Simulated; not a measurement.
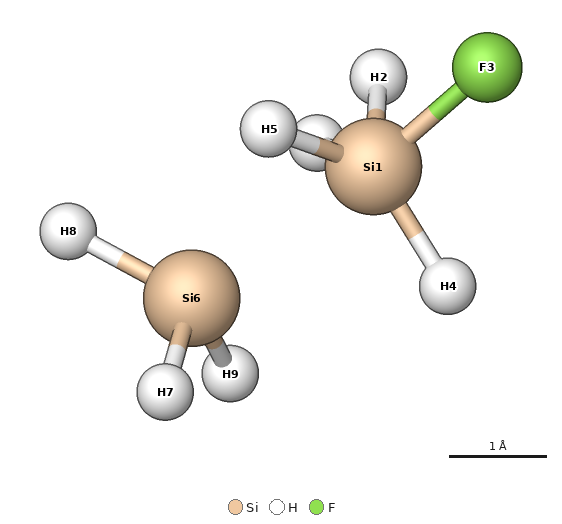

**Figure 1.** The starting structure (ball-and-stick view, seen at a tilt; atoms are numbered from 1 in the order of the input). Bond lengths as drawn: F–Si 1.66 Å and H–Si 1.47 to 1.71 Å.

## Si2H7F: molecular dynamics (part 1 of 4)

- system: Si2H7F
- method: RHF/cc-pVDZ

It belongs to a series of runs on one base structure; here: dynamics from the highest image of the converged band. Figures and captions count atoms from 1; the log counts them from 0 in places.

## Input file
```yaml
crystal:
  periodic: [false, false, false]
  atoms:
    - { symbol: Si, position_ang: [-0.119953, -0.102895, -0.027265] }
    - { symbol: H, position_ang: [0.347739, 0.386327, 1.547406] }
    - { symbol: F, position_ang: [1.50508, -0.079641, -0.350261] }
    - { symbol: H, position_ang: [-0.558613, 1.01011, -0.879337] }
    - { symbol: H, position_ang: [-0.376427, -1.545053, -0.131761] }
    - { symbol: Si, position_ang: [-2.592472, 0.018541, 0.991957] }
    - { symbol: H, position_ang: [-3.300706, -0.39419, -0.257971] }
    - { symbol: H, position_ang: [-2.964131, -0.957212, 2.062694] }
    - { symbol: H, position_ang: [-3.127752, 1.356793, 1.391205] }
    - { symbol: H, position_ang: [-0.587062, 0.307223, 1.497433] }
basis:
  gaussian: { orbitals: cc-pVDZ }
hamiltonian:
  xc: hf
md:
  timestep: 0.5
  n_steps: 200
  ensemble: nve
  temperature: 100.0
  initial_velocities: maxwell_boltzmann
  seed: 2292
```

Hardware: 1 thread of Intel Xeon (Granite Rapids), 32 GiB of memory available, shared host.

Launch command:
```bash
dft run input.yaml --threads 1 --pin off --max-ram 2048MiB --backend cpu --events-out ev --progress --plain --runs-dir out
```

## Log
```
Engine: dft, x86_64-unknown-linux-gnu
Functional definition: HF
  exchange = exact_x
  correlation = 0
923 factors; integrals over basis functions are off by at most 3.7e-4 eV
mean field evaluation 1: about -18535.6866 eV, gradient 2.9e1 eV
mean field evaluation 2: about -18535.7394 eV, gradient 2.9e1 eV
mean field evaluation 4: about -18538.1242 eV, gradient 2.7e0 eV
mean field evaluation 8: about -18538.1675 eV, gradient 1.5e-1 eV
mean field -18538.16781947 eV, -681.2651017440 hartree, gradient 1.6e-5 eV, S^2 0.000000; 0 other end points of the search recorded, 0 dependent functions left out
the calculation of the forces begins
reference -18538.16781947 eV, -681.2651017440 hartree; 22, 22 occupied and 63, 63 virtual orbitals, 923 factors
md step     0: t =     0.00 fs  T =   100.0 K  F+E_penalty+E_count = -18538.16781947 eV  E_kin = 0.103408 eV  conserved = -18538.06441147 eV  (34 SCF iters)
these checks for a lower state are left out or cut short: starts, cluster_reference, orbital_swaps, neighbouring_geometries, increment
923 factors; integrals over basis functions are off by at most 3.8e-4 eV
mean field evaluation 16: about -18538.1672 eV, gradient 1.5e-3 eV
mean field -18538.16716822 eV, -681.2650778111 hartree, gradient 2.5e-5 eV, S^2 0.000000; 0 other end points of the search recorded, 0 dependent functions left out
the calculation of the forces begins
reference -18538.16716822 eV, -681.2650778111 hartree; 22, 22 occupied and 63, 63 virtual orbitals, 923 factors
md step     1: t =     0.50 fs  T =    99.4 K  F+E_penalty+E_count = -18538.16716822 eV  E_kin = 0.102769 eV  conserved = -18538.06439968 eV  (26 SCF iters)
[... from here on the SCF iterations and repeated set-up lines of each step are left out, up to the last step ...]
md step     2: t =     1.00 fs  T =    97.6 K  F+E_penalty+E_count = -18538.16532539 eV  E_kin = 0.100949 eV  conserved = -18538.06437677 eV  (26 SCF iters)
md step     3: t =     1.50 fs  T =    95.0 K  F+E_penalty+E_count = -18538.16263452 eV  E_kin = 0.098288 eV  conserved = -18538.06434654 eV  (25 SCF iters)
md step     4: t =     2.00 fs  T =    92.1 K  F+E_penalty+E_count = -18538.15955846 eV  E_kin = 0.095245 eV  conserved = -18538.06431320 eV  (26 SCF iters)
md step     5: t =     2.50 fs  T =    89.3 K  F+E_penalty+E_count = -18538.15661297 eV  E_kin = 0.092332 eV  conserved = -18538.06428098 eV  (26 SCF iters)
md step     6: t =     3.00 fs  T =    87.1 K  F+E_penalty+E_count = -18538.15430034 eV  E_kin = 0.090047 eV  conserved = -18538.06425322 eV  (26 SCF iters)
md step     7: t =     3.50 fs  T =    85.9 K  F+E_penalty+E_count = -18538.15305659 eV  E_kin = 0.088825 eV  conserved = -18538.06423162 eV  (26 SCF iters)
md step     8: t =     4.00 fs  T =    86.1 K  F+E_penalty+E_count = -18538.15322385 eV  E_kin = 0.089008 eV  conserved = -18538.06421587 eV  (26 SCF iters)
md step     9: t =     4.50 fs  T =    87.9 K  F+E_penalty+E_count = -18538.15505526 eV  E_kin = 0.090852 eV  conserved = -18538.06420337 eV  (26 SCF iters)
md step    10: t =     5.00 fs  T =    91.4 K  F+E_penalty+E_count = -18538.15875573 eV  E_kin = 0.094566 eV  conserved = -18538.06418946 eV  (25 SCF iters)
md step    11: t =     5.50 fs  T =    97.1 K  F+E_penalty+E_count = -18538.16455576 eV  E_kin = 0.100388 eV  conserved = -18538.06416782 eV  (25 SCF iters)
md step    12: t =     6.00 fs  T =   105.1 K  F+E_penalty+E_count = -18538.17281227 eV  E_kin = 0.108681 eV  conserved = -18538.06413080 eV  (26 SCF iters)
md step    13: t =     6.50 fs  T =   116.1 K  F+E_penalty+E_count = -18538.18412945 eV  E_kin = 0.120060 eV  conserved = -18538.06406993 eV  (27 SCF iters)
md step    14: t =     7.00 fs  T =   131.1 K  F+E_penalty+E_count = -18538.19949353 eV  E_kin = 0.135518 eV  conserved = -18538.06397602 eV  (34 SCF iters)
md step    15: t =     7.50 fs  T =   151.4 K  F+E_penalty+E_count = -18538.22041956 eV  E_kin = 0.156579 eV  conserved = -18538.06384011 eV  (33 SCF iters)
md step    16: t =     8.00 fs  T =   179.3 K  F+E_penalty+E_count = -18538.24910576 eV  E_kin = 0.185453 eV  conserved = -18538.06365226 eV  (32 SCF iters)
md step    17: t =     8.50 fs  T =   217.8 K  F+E_penalty+E_count = -18538.28859558 eV  E_kin = 0.225191 eV  conserved = -18538.06340442 eV  (33 SCF iters)
md step    18: t =     9.00 fs  T =   270.6 K  F+E_penalty+E_count = -18538.34292082 eV  E_kin = 0.279826 eV  conserved = -18538.06309469 eV  (33 SCF iters)
md step    19: t =     9.50 fs  T =   342.7 K  F+E_penalty+E_count = -18538.41716223 eV  E_kin = 0.354424 eV  conserved = -18538.06273795 eV  (32 SCF iters)
md step    20: t =    10.00 fs  T =   439.9 K  F+E_penalty+E_count = -18538.51727658 eV  E_kin = 0.454892 eV  conserved = -18538.06238464 eV  (31 SCF iters)
md step    21: t =    10.50 fs  T =   567.9 K  F+E_penalty+E_count = -18538.64941075 eV  E_kin = 0.587258 eV  conserved = -18538.06215244 eV  (31 SCF iters)
md step    22: t =    11.00 fs  T =   731.1 K  F+E_penalty+E_count = -18538.81826254 eV  E_kin = 0.756001 eV  conserved = -18538.06226184 eV  (31 SCF iters)
md step    23: t =    11.50 fs  T =   929.3 K  F+E_penalty+E_count = -18539.02398756 eV  E_kin = 0.960935 eV  conserved = -18538.06305268 eV  (34 SCF iters)
md step    24: t =    12.00 fs  T =  1153.2 K  F+E_penalty+E_count = -18539.25743261 eV  E_kin = 1.192489 eV  conserved = -18538.06494346 eV  (30 SCF iters)
md step    25: t =    12.50 fs  T =  1379.1 K  F+E_penalty+E_count = -18539.49439528 eV  E_kin = 1.426121 eV  conserved = -18538.06827410 eV  (29 SCF iters)
md step    26: t =    13.00 fs  T =  1565.1 K  F+E_penalty+E_count = -18539.69140225 eV  E_kin = 1.618426 eV  conserved = -18538.07297640 eV  (30 SCF iters)
md step    27: t =    13.50 fs  T =  1653.7 K  F+E_penalty+E_count = -18539.78812525 eV  E_kin = 1.710071 eV  conserved = -18538.07805380 eV  (30 SCF iters)
md step    28: t =    14.00 fs  T =  1589.1 K  F+E_penalty+E_count = -18539.72427109 eV  E_kin = 1.643261 eV  conserved = -18538.08101011 eV  (30 SCF iters)
md step    29: t =    14.50 fs  T =  1354.0 K  F+E_penalty+E_count = -18539.47819100 eV  E_kin = 1.400104 eV  conserved = -18538.07808670 eV  (30 SCF iters)
md step    30: t =    15.00 fs  T =  1017.8 K  F+E_penalty+E_count = -18539.11978653 eV  E_kin = 1.052534 eV  conserved = -18538.06725226 eV  (30 SCF iters)
md step    31: t =    15.50 fs  T =   749.9 K  F+E_penalty+E_count = -18538.82955902 eV  E_kin = 0.775482 eV  conserved = -18538.05407711 eV  (30 SCF iters)
md step    32: t =    16.00 fs  T =   731.6 K  F+E_penalty+E_count = -18538.80728874 eV  E_kin = 0.756505 eV  conserved = -18538.05078373 eV  (29 SCF iters)
md step    33: t =    16.50 fs  T =  1005.7 K  F+E_penalty+E_count = -18539.10111092 eV  E_kin = 1.040023 eV  conserved = -18538.06108782 eV  (29 SCF iters)
md step    34: t =    17.00 fs  T =  1434.7 K  F+E_penalty+E_count = -18539.55808178 eV  E_kin = 1.483551 eV  conserved = -18538.07453112 eV  (30 SCF iters)
md step    35: t =    17.50 fs  T =  1822.8 K  F+E_penalty+E_count = -18539.96635562 eV  E_kin = 1.884902 eV  conserved = -18538.08145366 eV  (29 SCF iters)
md step    36: t =    18.00 fs  T =  2048.3 K  F+E_penalty+E_count = -18540.19916706 eV  E_kin = 2.118058 eV  conserved = -18538.08110882 eV  (29 SCF iters)
md step    37: t =    18.50 fs  T =  2090.7 K  F+E_penalty+E_count = -18540.23888295 eV  E_kin = 2.161908 eV  conserved = -18538.07697507 eV  (29 SCF iters)
md step    38: t =    19.00 fs  T =  1992.1 K  F+E_penalty+E_count = -18540.13204065 eV  E_kin = 2.059948 eV  conserved = -18538.07209216 eV  (29 SCF iters)
md step    39: t =    19.50 fs  T =  1813.9 K  F+E_penalty+E_count = -18539.94365707 eV  E_kin = 1.875683 eV  conserved = -18538.06797450 eV  (29 SCF iters)
md step    40: t =    20.00 fs  T =  1612.0 K  F+E_penalty+E_count = -18539.73203642 eV  E_kin = 1.666976 eV  conserved = -18538.06506077 eV  (30 SCF iters)
md step    41: t =    20.50 fs  T =  1428.0 K  F+E_penalty+E_count = -18539.53995496 eV  E_kin = 1.476677 eV  conserved = -18538.06327814 eV  (30 SCF iters)
md step    42: t =    21.00 fs  T =  1288.0 K  F+E_penalty+E_count = -18539.39431524 eV  E_kin = 1.331940 eV  conserved = -18538.06237501 eV  (31 SCF iters)
md step    43: t =    21.50 fs  T =  1205.9 K  F+E_penalty+E_count = -18539.30911404 eV  E_kin = 1.247041 eV  conserved = -18538.06207336 eV  (30 SCF iters)
md step    44: t =    22.00 fs  T =  1186.6 K  F+E_penalty+E_count = -18539.28918236 eV  E_kin = 1.227045 eV  conserved = -18538.06213698 eV  (30 SCF iters)
md step    45: t =    22.50 fs  T =  1229.2 K  F+E_penalty+E_count = -18539.33351742 eV  E_kin = 1.271109 eV  conserved = -18538.06240794 eV  (30 SCF iters)
md step    46: t =    23.00 fs  T =  1329.5 K  F+E_penalty+E_count = -18539.43759257 eV  E_kin = 1.374768 eV  conserved = -18538.06282491 eV  (33 SCF iters)
md step    47: t =    23.50 fs  T =  1480.5 K  F+E_penalty+E_count = -18539.59433277 eV  E_kin = 1.530911 eV  conserved = -18538.06342146 eV  (30 SCF iters)
md step    48: t =    24.00 fs  T =  1672.5 K  F+E_penalty+E_count = -18539.79376549 eV  E_kin = 1.729470 eV  conserved = -18538.06429553 eV  (30 SCF iters)
md step    49: t =    24.50 fs  T =  1891.7 K  F+E_penalty+E_count = -18540.02175861 eV  E_kin = 1.956200 eV  conserved = -18538.06555874 eV  (30 SCF iters)
md step    50: t =    25.00 fs  T =  2119.1 K  F+E_penalty+E_count = -18540.25859049 eV  E_kin = 2.191315 eV  conserved = -18538.06727551 eV  (30 SCF iters)
md step    51: t =    25.50 fs  T =  2329.5 K  F+E_penalty+E_count = -18540.47830215 eV  E_kin = 2.408914 eV  conserved = -18538.06938800 eV  (29 SCF iters)
md step    52: t =    26.00 fs  T =  2493.4 K  F+E_penalty+E_count = -18540.65000484 eV  E_kin = 2.578392 eV  conserved = -18538.07161265 eV  (29 SCF iters)
md step    53: t =    26.50 fs  T =  2581.4 K  F+E_penalty+E_count = -18540.74271479 eV  E_kin = 2.669402 eV  conserved = -18538.07331309 eV  (28 SCF iters)
md step    54: t =    27.00 fs  T =  2574.2 K  F+E_penalty+E_count = -18540.73541075 eV  E_kin = 2.661941 eV  conserved = -18538.07346957 eV  (28 SCF iters)
md step    55: t =    27.50 fs  T =  2476.6 K  F+E_penalty+E_count = -18540.63207281 eV  E_kin = 2.560996 eV  conserved = -18538.07107660 eV  (29 SCF iters)
md step    56: t =    28.00 fs  T =  2329.4 K  F+E_penalty+E_count = -18540.47502859 eV  E_kin = 2.408816 eV  conserved = -18538.06621229 eV  (29 SCF iters)
md step    57: t =    28.50 fs  T =  2204.9 K  F+E_penalty+E_count = -18540.34115679 eV  E_kin = 2.280070 eV  conserved = -18538.06108680 eV  (29 SCF iters)
md step    58: t =    29.00 fs  T =  2174.9 K  F+E_penalty+E_count = -18540.30808851 eV  E_kin = 2.248983 eV  conserved = -18538.05910523 eV  (29 SCF iters)
md step    59: t =    29.50 fs  T =  2267.0 K  F+E_penalty+E_count = -18540.40585818 eV  E_kin = 2.344235 eV  conserved = -18538.06162361 eV  (29 SCF iters)
md step    60: t =    30.00 fs  T =  2448.1 K  F+E_penalty+E_count = -18540.59793464 eV  E_kin = 2.531522 eV  conserved = -18538.06641272 eV  (29 SCF iters)
md step    61: t =    30.50 fs  T =  2651.2 K  F+E_penalty+E_count = -18540.81171032 eV  E_kin = 2.741513 eV  conserved = -18538.07019733 eV  (29 SCF iters)
md step    62: t =    31.00 fs  T =  2817.9 K  F+E_penalty+E_count = -18540.98542761 eV  E_kin = 2.913920 eV  conserved = -18538.07150788 eV  (29 SCF iters)
md step    63: t =    31.50 fs  T =  2921.5 K  F+E_penalty+E_count = -18541.09186126 eV  E_kin = 3.021020 eV  conserved = -18538.07084166 eV  (29 SCF iters)
md step    64: t =    32.00 fs  T =  2963.3 K  F+E_penalty+E_count = -18541.13368275 eV  E_kin = 3.064308 eV  conserved = -18538.06937426 eV  (29 SCF iters)
md step    65: t =    32.50 fs  T =  2958.6 K  F+E_penalty+E_count = -18541.12738241 eV  E_kin = 3.059392 eV  conserved = -18538.06799011 eV  (29 SCF iters)
md step    66: t =    33.00 fs  T =  2923.5 K  F+E_penalty+E_count = -18541.09016395 eV  E_kin = 3.023140 eV  conserved = -18538.06702398 eV  (29 SCF iters)
md step    67: t =    33.50 fs  T =  2870.2 K  F+E_penalty+E_count = -18541.03439961 eV  E_kin = 2.967976 eV  conserved = -18538.06642408 eV  (29 SCF iters)
md step    68: t =    34.00 fs  T =  2806.2 K  F+E_penalty+E_count = -18540.96782282 eV  E_kin = 2.901821 eV  conserved = -18538.06600231 eV  (29 SCF iters)
md step    69: t =    34.50 fs  T =  2737.1 K  F+E_penalty+E_count = -18540.89595646 eV  E_kin = 2.830352 eV  conserved = -18538.06560415 eV  (32 SCF iters)
md step    70: t =    35.00 fs  T =  2668.2 K  F+E_penalty+E_count = -18540.82424741 eV  E_kin = 2.759084 eV  conserved = -18538.06516387 eV  (29 SCF iters)
md step    71: t =    35.50 fs  T =  2605.5 K  F+E_penalty+E_count = -18540.75897967 eV  E_kin = 2.694289 eV  conserved = -18538.06469089 eV  (30 SCF iters)
md step    72: t =    36.00 fs  T =  2555.8 K  F+E_penalty+E_count = -18540.70710890 eV  E_kin = 2.642880 eV  conserved = -18538.06422927 eV  (31 SCF iters)
md step    73: t =    36.50 fs  T =  2525.6 K  F+E_penalty+E_count = -18540.67554775 eV  E_kin = 2.611717 eV  conserved = -18538.06383059 eV  (30 SCF iters)
md step    74: t =    37.00 fs  T =  2520.9 K  F+E_penalty+E_count = -18540.67032825 eV  E_kin = 2.606789 eV  conserved = -18538.06353973 eV  (30 SCF iters)
md step    75: t =    37.50 fs  T =  2545.7 K  F+E_penalty+E_count = -18540.69585751 eV  E_kin = 2.632462 eV  conserved = -18538.06339518 eV  (31 SCF iters)
md step    76: t =    38.00 fs  T =  2602.2 K  F+E_penalty+E_count = -18540.75428524 eV  E_kin = 2.690850 eV  conserved = -18538.06343552 eV  (31 SCF iters)
md step    77: t =    38.50 fs  T =  2689.5 K  F+E_penalty+E_count = -18540.84489822 eV  E_kin = 2.781190 eV  conserved = -18538.06370817 eV  (30 SCF iters)
md step    78: t =    39.00 fs  T =  2803.6 K  F+E_penalty+E_count = -18540.96342318 eV  E_kin = 2.899147 eV  conserved = -18538.06427666 eV  (31 SCF iters)
md step    79: t =    39.50 fs  T =  2935.9 K  F+E_penalty+E_count = -18541.10115371 eV  E_kin = 3.035932 eV  conserved = -18538.06522124 eV  (31 SCF iters)
md step    80: t =    40.00 fs  T =  3072.6 K  F+E_penalty+E_count = -18541.24393702 eV  E_kin = 3.177317 eV  conserved = -18538.06662025 eV  (31 SCF iters)
md step    81: t =    40.50 fs  T =  3194.0 K  F+E_penalty+E_count = -18541.37134738 eV  E_kin = 3.302852 eV  conserved = -18538.06849502 eV  (30 SCF iters)
md step    82: t =    41.00 fs  T =  3274.6 K  F+E_penalty+E_count = -18541.45692976 eV  E_kin = 3.386236 eV  conserved = -18538.07069372 eV  (31 SCF iters)
md step    83: t =    41.50 fs  T =  3286.5 K  F+E_penalty+E_count = -18541.47124021 eV  E_kin = 3.398521 eV  conserved = -18538.07271922 eV  (31 SCF iters)
md step    84: t =    42.00 fs  T =  3207.2 K  F+E_penalty+E_count = -18541.39006162 eV  E_kin = 3.316462 eV  conserved = -18538.07360012 eV  (30 SCF iters)
md step    85: t =    42.50 fs  T =  3033.6 K  F+E_penalty+E_count = -18541.20912656 eV  E_kin = 3.137028 eV  conserved = -18538.07209898 eV  (31 SCF iters)
md step    86: t =    43.00 fs  T =  2798.3 K  F+E_penalty+E_count = -18540.96130012 eV  E_kin = 2.893660 eV  conserved = -18538.06764025 eV  (30 SCF iters)
md step    87: t =    43.50 fs  T =  2572.6 K  F+E_penalty+E_count = -18540.72200557 eV  E_kin = 2.660268 eV  conserved = -18538.06173710 eV  (30 SCF iters)
md step    88: t =    44.00 fs  T =  2442.6 K  F+E_penalty+E_count = -18540.58385378 eV  E_kin = 2.525808 eV  conserved = -18538.05804544 eV  (30 SCF iters)
md step    89: t =    44.50 fs  T =  2460.0 K  F+E_penalty+E_count = -18540.60312988 eV  E_kin = 2.543829 eV  conserved = -18538.05930080 eV  (31 SCF iters)
md step    90: t =    45.00 fs  T =  2608.4 K  F+E_penalty+E_count = -18540.76148935 eV  E_kin = 2.697244 eV  conserved = -18538.06424505 eV  (30 SCF iters)
md step    91: t =    45.50 fs  T =  2818.0 K  F+E_penalty+E_count = -18540.98324034 eV  E_kin = 2.914043 eV  conserved = -18538.06919723 eV  (32 SCF iters)
md step    92: t =    46.00 fs  T =  3013.3 K  F+E_penalty+E_count = -18541.18778634 eV  E_kin = 3.116014 eV  conserved = -18538.07177262 eV  (31 SCF iters)
md step    93: t =    46.50 fs  T =  3147.5 K  F+E_penalty+E_count = -18541.32669988 eV  E_kin = 3.254759 eV  conserved = -18538.07194041 eV  (30 SCF iters)
md step    94: t =    47.00 fs  T =  3207.5 K  F+E_penalty+E_count = -18541.38762688 eV  E_kin = 3.316849 eV  conserved = -18538.07077771 eV  (31 SCF iters)
md step    95: t =    47.50 fs  T =  3201.9 K  F+E_penalty+E_count = -18541.38031794 eV  E_kin = 3.311053 eV  conserved = -18538.06926490 eV  (30 SCF iters)
md step    96: t =    48.00 fs  T =  3147.2 K  F+E_penalty+E_count = -18541.32232464 eV  E_kin = 3.254427 eV  conserved = -18538.06789792 eV  (31 SCF iters)
md step    97: t =    48.50 fs  T =  3060.0 K  F+E_penalty+E_count = -18541.23103743 eV  E_kin = 3.164236 eV  conserved = -18538.06680114 eV  (30 SCF iters)
md step    98: t =    49.00 fs  T =  2954.5 K  F+E_penalty+E_count = -18541.12115756 eV  E_kin = 3.055223 eV  conserved = -18538.06593464 eV  (31 SCF iters)
md step    99: t =    49.50 fs  T =  2842.7 K  F+E_penalty+E_count = -18541.00478845 eV  E_kin = 2.939550 eV  conserved = -18538.06523867 eV  (30 SCF iters)
md step   100: t =    50.00 fs  T =  2734.2 K  F+E_penalty+E_count = -18540.89208319 eV  E_kin = 2.827429 eV  conserved = -18538.06465462 eV  (31 SCF iters)
md step   101: t =    50.50 fs  T =  2637.7 K  F+E_penalty+E_count = -18540.79174533 eV  E_kin = 2.727573 eV  conserved = -18538.06417239 eV  (31 SCF iters)
md step   102: t =    51.00 fs  T =  2560.1 K  F+E_penalty+E_count = -18540.71113302 eV  E_kin = 2.647345 eV  conserved = -18538.06378809 eV  (30 SCF iters)
md step   103: t =    51.50 fs  T =  2507.3 K  F+E_penalty+E_count = -18540.65621865 eV  E_kin = 2.592716 eV  conserved = -18538.06350308 eV  (31 SCF iters)
md step   104: t =    52.00 fs  T =  2483.5 K  F+E_penalty+E_count = -18540.63149057 eV  E_kin = 2.568171 eV  conserved = -18538.06331922 eV  (31 SCF iters)
md step   105: t =    52.50 fs  T =  2491.7 K  F+E_penalty+E_count = -18540.63986692 eV  E_kin = 2.576628 eV  conserved = -18538.06323914 eV  (30 SCF iters)
```

Timing: the run behind this (10 atoms in its input) needed 2.9 min of wall time on one thread of Intel Xeon 6975P-C (Granite Rapids). The machine was shared, and the program was a development build.
